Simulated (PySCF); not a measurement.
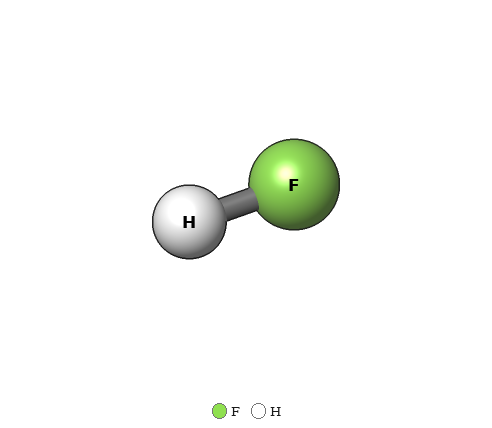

The picture comes from a calculation with PySCF.

The picture shows a molecular structure as a ball-and-stick model. Every bond is drawn as one stick, whatever its order.

Identify the structure.

Formula HF. The point group is C∞v.

The PBE0-D4/def2-TZVP relaxation behind this (2 atoms in its input) took 3.1 s of wall time on 4 threads of Intel Xeon at 2.5 GHz. The host was shared, so the time is rough.
